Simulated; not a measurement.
Run report: Si16C, molecular dynamics (part 1 of 4)

The run: molecular dynamics of Si16C (defect cell, 17 atoms in the cell). Method and program: DFT LDA, scalar-relativistic, plane waves, PAW, PAW set soft_1, spin-polarised.

One setting was made poor on purpose. It belongs to a series of runs on one base structure; here: dynamics from the last frame of the run before. Figures and captions count atoms from 1; the log counts them from 0 in places.

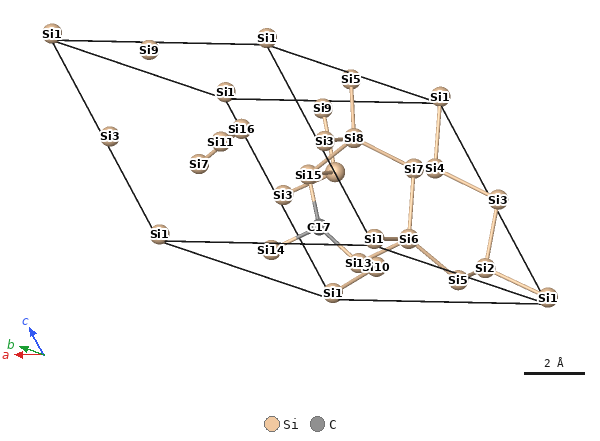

Figure 1. The input geometry (ball-and-stick view of the cell of the calculation, seen at an oblique angle; atoms are numbered from 1 in the order of the input). Near neighbours in the crystal (not all of them lie inside the picture): Si has 4 Si at 2.21 to 2.52 Å; Si has 1 C at 1.80 Å and 3 Si at 2.28 to 2.51 Å; Si has 1 C at 1.79 to 1.81 Å and 2 Si at 2.26 to 2.41 Å; Si has 3 Si at 2.21 to 2.37 Å; C has 3 Si at 1.79 to 1.81 Å.

## Input file
```yaml
accuracy: low
crystal:
  lattice:
    - [0.0, 5.43, 5.43]
    - [5.43, 0.0, 5.43]
    - [5.43, 5.43, 0.0]
  atoms:
    - { symbol: Si, position: [-0.00972444, -0.01470606, 0.03736858] }
    - { symbol: Si, position: [0.16590755, 0.05186539, 0.16042859] }
    - { symbol: Si, position: [-0.03239059, 0.00019816, 0.5210668] }
    - { symbol: Si, position: [0.12206671, 0.09590652, 0.64517907] }
    - { symbol: Si, position: [0.05990365, 0.4454743, -0.01218267] }
    - { symbol: Si, position: [0.07363069, 0.61812186, 0.14279061] }
    - { symbol: Si, position: [-0.03331953, 0.47792155, 0.53617084] }
    - { symbol: Si, position: [0.07148549, 0.62787512, 0.64168664] }
    - { symbol: Si, position: [0.5458772, 0.02767043, -0.046023] }
    - { symbol: Si, position: [0.62763268, 0.12317151, 0.13563837] }
    - { symbol: Si, position: [0.4855856, -0.04170521, 0.51860303] }
    - { symbol: Si, position: [0.57027001, 0.14363799, 0.60239838] }
    - { symbol: Si, position: [0.43762323, 0.51865223, 0.04297894] }
    - { symbol: Si, position: [0.71386913, 0.67054985, 0.05779417] }
    - { symbol: Si, position: [0.45463495, 0.51287705, 0.48504991] }
    - { symbol: Si, position: [0.5894846, 0.6100649, 0.68159676] }
    - { symbol: C, position: [0.51215317, 0.54742409, 0.21270672], spin: 1.0 }
magnetization:
  spin_polarized: true
basis:
  ecutwfc: 420.0
kpoints:
  mp_grid: { grid: [2, 2, 2] }
hamiltonian:
  xc: lda
  pseudopotentials: { kind: paw, paw: { folder: soft_1 } }
scf:
  occupations: { method: fermi_dirac, width: 0.02 }
  lower_state_search: "off"
  max_iter: 94
md:
  timestep: 10
  n_steps: 120
  ensemble: nvt_nose_hoover
  temperature: 1680.0
  initial_velocities: maxwell_boltzmann
  seed: 72068
  nose_hoover: { tau: 50.0, chain_length: 5 }
```

Run on 1 thread of Intel Xeon (Sapphire Rapids), 32 GiB of memory available, shared host.

Launched with:
```bash
dft run input.yaml --threads 1 --pin off --max-ram 3072MiB --backend cpu --events-out ev --progress --plain --runs-dir out
```

## Output
```
Warning: md: disabling space-group detection — thermal motion breaks the input geometry's symmetry, so no spatial operation reduces the k-mesh or symmetrises the density; time reversal is kept, so that k and −k are solved as one point where they differ and the mesh holds both, and exact exchange and, on two spinor components, a DFT+U term hold to it where the run has them: on two components no moment then forms, and a state that bears one, which a typed moment (crystal.atoms[].spin; refused beside efield: under a hybrid functional) reaches, can lie lower, under hf by electronvolts; crystal.symmetry.detect: false (a key that needs symmetry detection or time reversal refuses this as the deck is read) with time_reversal: false beside it drops time reversal too
Warning: [file] the record states the generating functional pbe (its physics header spells it `PBE`), which answers neither for hamiltonian.xc's functional nor for the lda family's — results may be inconsistent (PPs are generated against a specific XC)
Warning: [file] the record states the generating functional pbe (its physics header spells it `PBE`), which answers neither for hamiltonian.xc's functional nor for the lda family's — results may be inconsistent (PPs are generated against a specific XC)
Engine: dft, x86_64-unknown-linux-gnu
Pseudopotentials: kind: paw
Pseudopotential: Si, paw, valence charge 4, recommended cutoff 420 eV (normal), [file]
Pseudopotential: C, paw, valence charge 4, recommended cutoff 420 eV (normal), [file]
Functional definition: SPW92
  exchange = slater_x
  correlation = pw_c
Crystal: 17 atoms, lattice volume = 320.206 Å³
Basis set: ecut = 420 eV, 6231 PW (Γ)
Bands: 52, of which v1, the nominal top of the filled ones, is band 34 counted from 1 (33 counted from 0)
Symmetry: 1 space group operations
k-points: 8
Non-local potential: Si, projectors of the file, l = 0: 2, l = 1: 2, l = 2: 1
Non-local potential: C, projectors of the file, l = 0: 2, l = 1: 2, l = 2: 1
PAW form: soft (Blöchl's): semilocal exchange-correlation on the pseudo side does not see the compensation charge
PAW frozen core: Si, regenerated for the run's functional, and the local potential with it (the file was generated under x = pbe(κ = 0.804, μ = 0.2195149727645171), c = pbe(β = 0.06672455060314922))
PAW frozen core: C, regenerated for the run's functional, and the local potential with it (the file was generated under x = pbe(κ = 0.804, μ = 0.2195149727645171), c = pbe(β = 0.06672455060314922))
PAW one-centre angular grid: Si, 110 points (default); XC on 64 Gauss nodes
PAW one-centre angular grid: C, 110 points (default); XC on 64 Gauss nodes
Initial density: superposition of atomic densities (chi_scale 0.1, normalization cell, long waves kept (reshape's long-wave potential 0.12 eV rms))
Starting moments: Σ|m| = 1 μB on 1 of 17 sites
Initial wavefunctions: pseudopotential atomic-orbital guess
Functional: x = slater, c = lda
SCF iter   1: F=—  HF=-9978.655950 eV  |F-HF|=—  |Δ(HF+E_count)|=         —  Δρ=3.33e-2 (↑2.55e-2 ↓3.33e-2)  dr2=1.26e1  dr2_m=1.97e-1  M=0.022 μB ∫|m|=0.317 μB  β_m=0.30  ethr=3.10e-3  ⟨swp⟩=9.9  Hψ=4985  notcnv=0  defer=32
preconditioner: auto → Resta (q_TF=auto, 2.107 Å⁻¹)  ε∞=5.3  [insulator: Δε(μ)=0.089 eV  Ē_g=8.279 eV  σ=0.020 eV  W_gap=0.80  n_scr=58 (ndim 8)  ℏωp=17.1 eV  f_vac=0.000  D(μ)=1.34/eV (n_scr^D=0)  ε∞_Penn≈5.3]
spin=Collinear: Resta preconditioning applied to the charge; magnetization (m = ρ↑ − ρ↓) channel mixes plain (no charge-response kernel on spin).
SCF iter   2: F=—  HF=-9976.585550 eV  |F-HF|=—  |Δ(HF+E_count)|=    2.07e0  Δρ=2.04e-2 (↑1.78e-2 ↓2.04e-2)  dr2=4.62e0  dr2_m=9.64e-2  M=0.095 μB ∫|m|=0.277 μB  β_m=0.30  ethr=3.10e-3  ⟨swp⟩=2.8  Hψ=1667  notcnv=0  defer=153
preconditioner: auto → Kerker (q_TF=auto, 2.107 Å⁻¹)  [metal: Δε(μ)=0.057 eV  Ē_g=8.157 eV  σ=0.020 eV  W_gap=0.50  n_scr=58 (ndim 8)  ℏωp=17.1 eV  f_vac=0.000  D(μ)=4.67/eV (n_scr^D=14)]
spin=Collinear: Kerker preconditioning applied to the charge; magnetization (m = ρ↑ − ρ↓) channel mixes plain (no charge-response kernel on spin).
SCF iter   3: F=—  HF=-9975.503711 eV  |F-HF|=—  |Δ(HF+E_count)|=    1.08e0  Δρ=1.09e-2 (↑1.09e-2 ↓8.35e-3)  dr2=1.31e0  dr2_m=4.77e-2  M=0.259 μB ∫|m|=0.329 μB  β_m=0.30  ethr=3.10e-3  ⟨swp⟩=2.7  Hψ=1379  notcnv=0  defer=153
SCF iter   4: F=—  HF=-9975.208641 eV  |F-HF|=—  |Δ(HF+E_count)|=   2.95e-1  Δρ=6.00e-3 (↑2.47e-3 ↓6.00e-3)  dr2=1.60e-1  dr2_m=3.54e-2  M=0.090 μB ∫|m|=0.208 μB  β_m=0.30  ethr=1.92e-3  ⟨swp⟩=2.9  Hψ=1556  notcnv=0  defer=163
SCF iter   5: F=—  HF=-9975.198760 eV  |F-HF|=—  |Δ(HF+E_count)|=   9.88e-3  Δρ=3.18e-3 (↑3.18e-3 ↓2.60e-3)  dr2=3.40e-2  dr2_m=1.90e-2  M=0.152 μB ∫|m|=0.219 μB  β_m=0.30  ethr=2.35e-4  ⟨swp⟩=2.7  Hψ=1441  notcnv=0  defer=163
SCF iter   6: F=—  HF=-9975.204233 eV  |F-HF|=—  |Δ(HF+E_count)|=   5.47e-3  Δρ=2.39e-3 (↑1.82e-3 ↓2.39e-3)  dr2=4.21e-3  dr2_m=1.27e-2  M=0.115 μB ∫|m|=0.178 μB  β_m=0.30  ethr=5.01e-5  ⟨swp⟩=3.0  Hψ=1297  notcnv=0  defer=163
SCF iter   7: F=—  HF=-9975.208157 eV  |F-HF|=—  |Δ(HF+E_count)|=   3.92e-3  Δρ=1.67e-3 (↑1.63e-3 ↓1.67e-3)  dr2=9.04e-4  dr2_m=7.86e-3  M=0.111 μB ∫|m|=0.163 μB  β_m=0.30  ethr=6.18e-6  ⟨swp⟩=1.5  Hψ=952  notcnv=0  defer=163
SCF iter   8: F=—  HF=-9975.211001 eV  |F-HF|=—  |Δ(HF+E_count)|=   2.84e-3  Δρ=1.31e-3 (↑1.31e-3 ↓1.31e-3)  dr2=6.16e-5  dr2_m=5.04e-3  M=0.102 μB ∫|m|=0.146 μB  β_m=0.30  ethr=1.33e-6  ⟨swp⟩=2.0  Hψ=1229  notcnv=0  defer=163
Mixer restart at iter 8: flushing history
spin-set hold released at iteration 8 (site moments contracting): the magnetisation degrees of freedom join the quasi-Newton model from the next iteration; the mixer history was flushed
SCF iter   9: F=—  HF=-9975.212846 eV  |F-HF|=—  |Δ(HF+E_count)|=   1.84e-3  Δρ=1.08e-3 (↑1.05e-3 ↓1.08e-3)  dr2=6.92e-5  dr2_m=3.30e-3  M=0.092 μB ∫|m|=0.130 μB  β_m=0.52  ethr=9.06e-8  ⟨swp⟩=3.1  Hψ=1398  notcnv=0  defer=163
SCF iter  10: F=—  HF=-9975.216339 eV  |F-HF|=—  |Δ(HF+E_count)|=   3.49e-3  Δρ=3.49e-4 (↑3.49e-4 ↓2.46e-4)  dr2=6.03e-5  dr2_m=2.58e-4  M=0.049 μB ∫|m|=0.063 μB  β_m=0.70  ethr=9.06e-8  ⟨swp⟩=3.8  Hψ=1813  notcnv=0  defer=163
SCF iter  11: F=—  HF=-9975.216687 eV  |F-HF|=—  |Δ(HF+E_count)|=   3.48e-4  Δρ=1.28e-4 (↑1.10e-4 ↓1.28e-4)  dr2=9.57e-6  dr2_m=4.09e-5  M=0.025 μB ∫|m|=0.031 μB  β_m=0.85  ethr=8.87e-8  ⟨swp⟩=3.0  Hψ=1497  notcnv=0  defer=163
SCF iter  12: F=—  HF=-9975.216773 eV  |F-HF|=—  |Δ(HF+E_count)|=   8.61e-5  Δρ=2.88e-5 (↑2.88e-5 ↓2.68e-5)  dr2=6.18e-7  dr2_m=2.19e-6  M=0.007 μB ∫|m|=0.008 μB  β_m=0.93  ethr=1.41e-8  ⟨swp⟩=3.1  Hψ=1772  notcnv=0  defer=163
iter 13 did not close the SCF: its close was put off for a magnetic moment that had not settled (scf_convergence_deferred on its scf_iter line)
SCF iter  13: F=-9975.216779 eV  HF=-9975.216779 eV  |F-HF|=6.73e-8  |Δ(HF+E_count)|=   5.59e-6  Δρ=4.45e-6 (↑4.43e-6 ↓4.45e-6)  dr2=3.04e-8  dr2_m=5.34e-8  M=0.001 μB ∫|m|=0.001 μB  β_m=0.96  ethr=1.47e-10  ⟨swp⟩=3.4  Hψ=3426  notcnv=0
iter 14 did not close the SCF: its close was put off for a magnetic moment that had not settled (scf_convergence_deferred on its scf_iter line)
SCF iter  14: F=-9975.216779 eV  HF=-9975.216779 eV  |F-HF|=1.85e-9  |Δ(HF+E_count)|=   1.43e-7  Δρ=1.00e-6 (↑1.00e-6 ↓9.03e-7)  dr2=3.27e-9  dr2_m=2.41e-9  M=0.000 μB ∫|m|=0.000 μB  β_m=0.98  ethr=4.47e-11  ⟨swp⟩=2.6  Hψ=2651  notcnv=0
SCF iter  15: F=-9975.216779 eV  HF=-9975.216779 eV  |F-HF|=6.00e-11  |Δ(HF+E_count)|=   6.36e-9  Δρ=1.90e-7 (↑1.90e-7 ↓1.57e-7)  dr2=3.05e-10  dr2_m=6.66e-11  M=-0.000 μB ∫|m|=0.000 μB  ethr=4.81e-12  ⟨swp⟩=1.7  Hψ=2179  notcnv=0
WARN: the starting moments were not kept: the SCF closed with an absolute magnetisation of 4.0e-5 μB, where they sum to 1 μB in size (1 site). That is at most 0.1 of that sum. Measured as dr2_m measures the in/out step, that magnetisation stands 1.0e-10 eV from none, at or under the dr2_threshold of 1.0e-7 eV: it is no larger than a step whose dr2_m would equal this threshold. The system may hold no moment; this SCF shows only that its start led to no more than that. To try another start: raise the starting moments (crystal.atoms[].spin, magnetization.per_species, magnetization.initial_magnetization, or on a non-collinear deck that types none of these the spinor_matrix: blocks that start its atoms; where the total moment is fixed, keep their sum and leave initial_magnetization as it is; typed ones take the place of any that the run laid by itself, positive ones on a crystal's lanthanoids without a Hubbard term where scf.initial_density.shell_occupations: [] is typed) or, if the notice of its spin-set hold's release reads "site moments contracting" or "site moments show no strong build", lengthen the hold (scf.mixing.spin_hold: { on: { confirm: 4 } }). Each may lead to a state that holds a moment. A second SCF, from the converged charge density, with the starting moments and any scf.initial_density.shell_occupations laid on it anew, would have followed, and was not run: the deck does not ask for one (magnetization.retry_lost_moments is false, the default). To let it run, set magnetization.retry_lost_moments: true and run the deck again, where that key's refused combinations let it; where memory then withholds it, that run's warning says so.
SCF 1 converged in 15 iterations: F = -9975.216779 eV  dr2 = 3.05e-10
  greatest PAW one-centre occupation: 0.668 electrons in one spin orbital (limit 2), on the C atom at site 16 (counted from 0), in its partial waves of l = 0
md step     0: t =     0.00 fs  T =  1680.0 K  F+E_penalty+E_count = -9975.21677922 eV  E_kin = 3.474509 eV  conserved = -9971.74227045 eV  (15 SCF iters)
Initial density: handed on by an earlier stage of this run
Starting moments: Σ|m| = 1 μB on 1 of 17 sites; this step starts from the density that it was given
Initial wavefunctions: those handed on with the density
iter 1 solved again at ethr=1.56e-3 eV; its pass at ethr=3.10e-3 eV (dr2=1.06e0 eV) is discarded
SCF iter   1: F=—  HF=-9974.097848 eV  |F-HF|=—  |Δ(HF+E_count)|=         —  Δρ=9.63e-3 (↑6.86e-3 ↓9.63e-3)  dr2=1.09e0  dr2_m=2.29e-2  M=0.009 μB ∫|m|=0.066 μB  β_m=0.30  ethr=1.56e-3  ⟨swp⟩=4.1  Hψ=4957  notcnv=0
preconditioner: auto → Resta (q_TF=auto, 2.107 Å⁻¹)  ε∞=5.6  [insulator: Δε(μ)=0.067 eV  Ē_g=7.985 eV  σ=0.020 eV  W_gap=0.68  n_scr=58 (ndim 8)  ℏωp=17.1 eV  f_vac=0.000  D(μ)=4.04/eV (n_scr^D=14)  ε∞_Penn≈5.6]
[...]
spin=Collinear: Resta preconditioning applied to the charge; magnetization (m = ρ↑ − ρ↓) channel mixes plain (no charge-response kernel on spin).
the starting moments were not kept: the SCF closed with an absolute magnetisation of 7.0e-6 μB, where they sum to 1 μB in size (1 site). That is at most 0.1 of that sum. Measured as dr2_m measures the in/out step, that magnetisation stands 3.0e-12 eV from none, at or under the dr2_threshold of 1.0e-7 eV: it is no larger than a step whose dr2_m would equal this threshold.
  greatest PAW one-centre occupation: 0.677 electrons in one spin orbital (limit 2), on the C atom at site 16 (counted from 0), in its partial waves of l = 0
md step     1: t =    10.00 fs  T =  1302.7 K  F+E_penalty+E_count = -9973.77064703 eV  E_kin = 2.694105 eV  conserved = -9971.08265611 eV  (12 SCF iters)
[... from here on the SCF iterations and repeated set-up lines of each step are left out, up to the last step ...]
md step     2: t =    20.00 fs  T =  1288.5 K  F+E_penalty+E_count = -9973.66803458 eV  E_kin = 2.664785 eV  conserved = -9971.05904001 eV  (11 SCF iters)
md step     3: t =    30.00 fs  T =  1440.8 K  F+E_penalty+E_count = -9973.93615135 eV  E_kin = 2.979882 eV  conserved = -9971.12174501 eV  (9 SCF iters)
md step     4: t =    40.00 fs  T =  1530.5 K  F+E_penalty+E_count = -9973.81298543 eV  E_kin = 3.165401 eV  conserved = -9970.98460328 eV  (9 SCF iters)
md step     5: t =    50.00 fs  T =  1508.0 K  F+E_penalty+E_count = -9973.55239396 eV  E_kin = 3.118717 eV  conserved = -9970.99628496 eV  (9 SCF iters)
md step     6: t =    60.00 fs  T =  1367.5 K  F+E_penalty+E_count = -9972.63217021 eV  E_kin = 2.828213 eV  conserved = -9970.63747129 eV  (10 SCF iters)
md step     7: t =    70.00 fs  T =  1707.3 K  F+E_penalty+E_count = -9972.46755102 eV  E_kin = 3.531010 eV  conserved = -9970.13069638 eV  (9 SCF iters)
md step     8: t =    80.00 fs  T =  2017.5 K  F+E_penalty+E_count = -9971.55609529 eV  E_kin = 4.172550 eV  conserved = -9969.01240887 eV  (9 SCF iters)
md step     9: t =    90.00 fs  T =  6856.6 K  F+E_penalty+E_count = -9968.49469791 eV  E_kin = 14.180606 eV  conserved = -9956.30208104 eV  (13 SCF iters)
md step    10: t =   100.00 fs  T = 15490.3 K  F+E_penalty+E_count = -9966.36637644 eV  E_kin = 32.036327 eV  conserved = -9930.45924926 eV  (25 SCF iters)
md step    11: t =   110.00 fs  T =  9546.0 K  F+E_penalty+E_count = -9961.86051229 eV  E_kin = 19.742755 eV  conserved = -9928.36141840 eV  (13 SCF iters)
md step    12: t =   120.00 fs  T = 213937.5 K  F+E_penalty+E_count = -9881.85549332 eV  E_kin = 442.456941 eV  conserved = -8572.46626115 eV  (12 SCF iters)
md step    13: t =   130.00 fs  T = 403146.5 K  F+E_penalty+E_count = -9831.96467323 eV  E_kin = 833.771543 eV  conserved = -1019.37214575 eV  (12 SCF iters)
```
